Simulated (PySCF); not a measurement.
**C₇H₁₄AlNO (AlMe2(acnac)): density, localisation and related maps**

| atom | x (Å) | y (Å) | z (Å) |
| --- | --- | --- | --- |
| Al | 1.1798 | 0.1428 | 0.8899 |
| C | 0.9102 | 0.2080 | 2.8373 |
| H | -0.1578 | 0.2507 | 3.1109 |
| H | 1.3957 | 1.0919 | 3.2861 |
| H | 1.3396 | -0.6732 | 3.3461 |
| C | 3.0056 | 0.1594 | 0.1607 |
| H | 3.0186 | 0.1661 | -0.9425 |
| H | 3.5905 | -0.7189 | 0.4866 |
| H | 3.5676 | 1.0477 | 0.4974 |
| O | 0.1312 | 1.4145 | 0.0552 |
| C | -0.8928 | 1.2731 | -0.6998 |
| C | -1.5129 | 2.5484 | -1.1787 |
| C | -1.4223 | 0.0408 | -1.0751 |
| C | -0.8908 | -1.2066 | -0.6712 |
| C | -1.5615 | -2.4599 | -1.1588 |
| N | 0.1578 | -1.3199 | 0.1164 |
| H | -2.3799 | 2.3819 | -1.8293 |
| H | -1.8170 | 3.1482 | -0.3068 |
| H | -0.7542 | 3.1363 | -1.7178 |
| H | -2.2954 | 0.0341 | -1.7258 |
| H | -2.3662 | -2.2472 | -1.8725 |
| H | -1.9898 | -3.0106 | -0.3061 |
| H | -0.8264 | -3.1207 | -1.6441 |
| H | 0.4127 | -2.2873 | 0.3016 |

Geometry: PBE0-D3(BJ)/def2-SVP.

Computed with PBE0/pcSseg-1 Al:pcSseg-2, SCF density, gas phase, non-relativistic (PySCF).

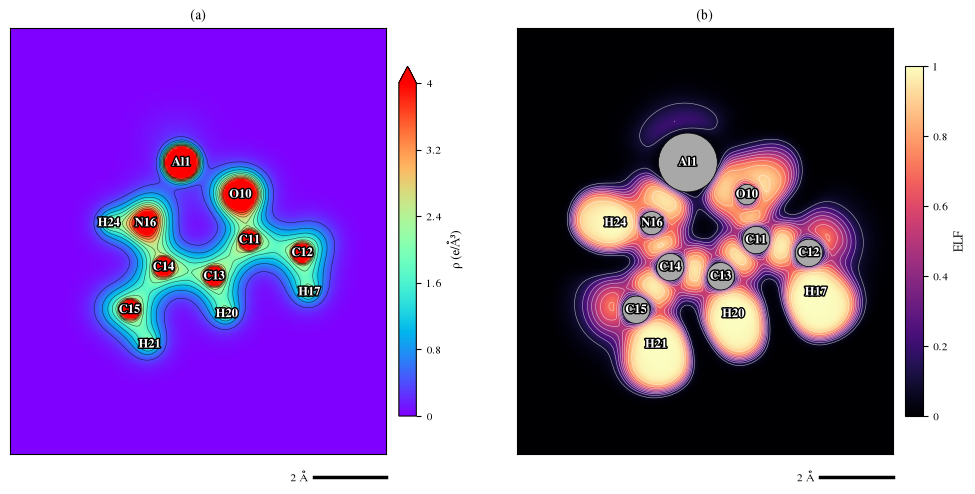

Figure 1. (a) electron density; (b) ELF on the plane of atoms C14, C13 and H20. Grey discs cover the atomic cores in the ELF map.

### Interpret the plot.

- Atoms in the plane: Al, O, C, N and H.
- C–O (1.28 Å): ρ is about 2.8 e/Å³ halfway; the ELF peaks at about 0.85 between the atoms: a short, strongly polar bond.
- C–N (1.32 Å): ρ is about 2.5 e/Å³ halfway; the ELF peaks at about 0.90 between the atoms: localised, covalent bonding.
- C–C (1.39 Å): ρ is about 2.1 e/Å³ halfway; the ELF peaks at about 0.95 between the atoms; localised, covalent bonding.
- Al–O (1.85 Å): the density is about 0.64 e/Å³ at the midpoint; the ELF peaks at about 0.90 in the valence shell of O, 0.6 Å from its nucleus, and is about 0.55 at the midpoint.
- Al–N (1.94 Å): the density is about 0.63 e/Å³ at the midpoint; the ELF peaks at about 0.95 in the valence shell of N, 0.7 Å from its nucleus, and is about 0.75 at the midpoint.
- The ELF also peaks beside O10, away from the bonds: lone-pair regions.

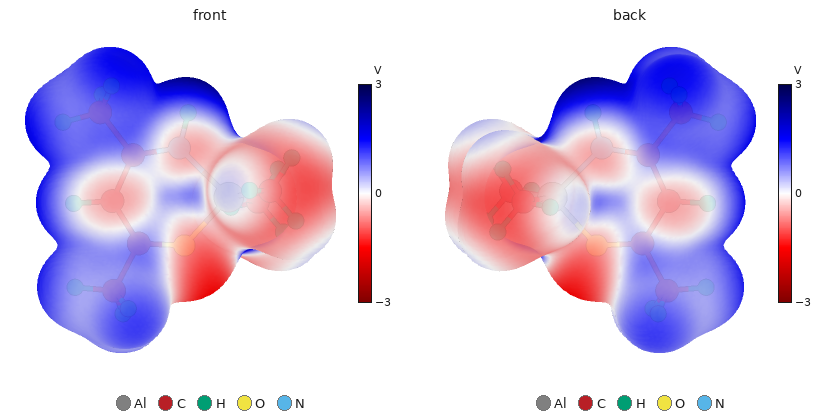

Figure 2. The electrostatic potential painted on the density surface at 0.004 e/bohr³, seen from the front and from behind; red is negative and blue positive.

### Describe the electrostatic potential map.

The most negative region (about −1.5 V) lies over O10, the most positive (about +2.4 V) over Al1 and H24. O10 is a likely acceptor of a hydrogen bond.

### What dipole moment does the calculation give?

Its dipole moment is 4.62 D.

The PBE0/pcSseg-1 Al:pcSseg-2 NMR shielding run behind this (24 atoms in its input) needed 58 s (wall time) on 2 threads of Intel Xeon Platinum 8375C, with a peak memory of 2.2 GiB. The host was shared, so the time is rough.
